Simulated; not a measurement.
FH₄NSi₂ (SMILES F[Si]N[SiH3])

Input file:

```
crystal:
  periodic: [false, false, false]
  atoms:
    - {symbol: F, position_ang: [-3.290532, -1.750084, -1.052989]}
    - {symbol: N, position_ang: [-1.319698, -0.228355, -0.457558]}
    - {symbol: Si, position_ang: [-2.146595, -0.863267, -1.847576]}
    - {symbol: Si, position_ang: [0.072240, 0.848054, -0.422407]}
    - {symbol: H, position_ang: [-1.693969, -0.521740, 0.448852]}
    - {symbol: H, position_ang: [0.427842, 1.128952, -1.840053]}
    - {symbol: H, position_ang: [-0.248993, 2.123891, 0.279624]}
    - {symbol: H, position_ang: [1.229081, 0.212196, 0.271255]}
basis:
  gaussian: {orbitals: def2-TZVPD}
hamiltonian: {xc: pbe0}
output: {forces: true, orbitals: {seedname: orbitals}}
```

Launched as:

```sh
dft run input.yaml --threads 2 --pin off --max-ram 4350MiB --events-out events.jsonl --progress --plain --runs-dir runs
```

Geometry: B3LYP-D3(BJ)/def2-SVP.

These are results of isolated molecule in a Gaussian basis; Kohn-Sham density functional theory, functional PBE0, not measurements.

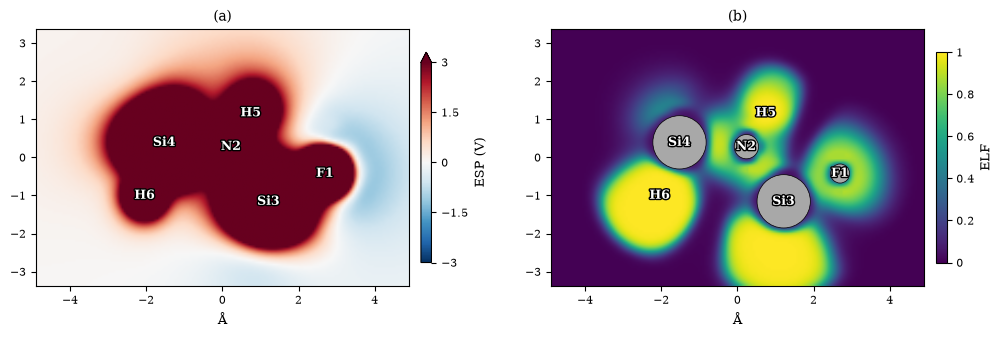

Figure 1. (a) electrostatic potential; (b) electron localisation function on the plane of atoms Si3, N2 and H5. Grey discs cover the atomic cores in the ELF map.

Read the bonding off the picture.

Answer. The plane passes through F, N, Si and H nuclei. Si–F (1.65 Å): the ELF peaks at about 0.85 in the valence shell of F, 0.6 Å from its nucleus, and is about 0.55 at the midpoint. Si–N (1.74 Å): the ELF peaks at about 0.90 between the atoms, as expected for a shared but strongly polarised pair. N–H (1.02 Å): the ELF climbs to about 1 towards the hydrogen, as it does in any bond to H; an ordinary covalent bond to hydrogen. Si–H (1.49 Å): the ELF climbs to about 1 towards the hydrogen. The ELF also peaks beside Si3 and F1, away from the bonds: lone-pair regions. In this plane, outside the dense part of the molecule, the potential is most negative (−1.1 V) near F1.

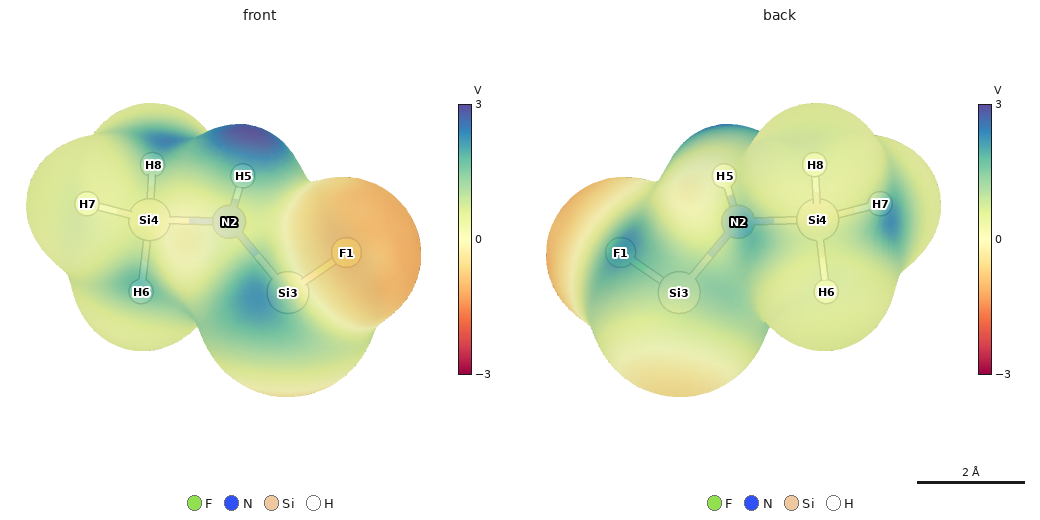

Figure 2. The electrostatic potential painted on the density surface at 0.004 e/bohr³, seen from the front and from behind; red is negative and blue positive.

Describe the electrostatic potential map.

Answer. The most negative region (about −1.1 V, or −25 kcal/mol for a unit charge) lies over F1, the most positive (about +2.9 V, or +67 kcal/mol for a unit charge) over H5.

How polar is the molecule by this calculation?

Answer. Its dipole moment is 1.68 D.

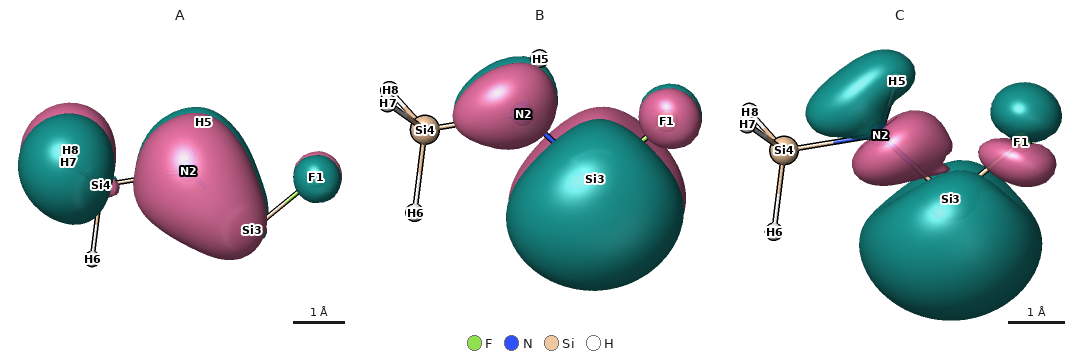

Figure 3. Three frontier orbitals at ±0.08 Å⁻³ᐟ² (teal and pink are the two phases), in no order.

Order the three orbitals by energy and name them.

Answer. A is the HOMO−1 (−8.44 eV). Its weight (Hirshfeld) is mainly on N2 (about 50 %), Si4 (about 15 %), Si3 (about 15 %), H8 (about 10 %) and H7 (about 10 %). C is the HOMO (−7.45 eV). It lies mainly on Si3 (about 75 %), N2 (about 10 %) and F1 (about 10 %). B is the LUMO (−1.58 eV). Its weight (Hirshfeld) is mainly on Si3 (about 80 %) and N2 (about 10 %).

What is the HOMO–LUMO gap?

Answer. 5.87 eV between the orbital energies.

The run behind this (8 atoms in its input) took 9.3 s of wall time on 2 threads of Intel Xeon at 2.5 GHz (Skylake/Cascade Lake). The host was shared with other jobs. The program was a development build.
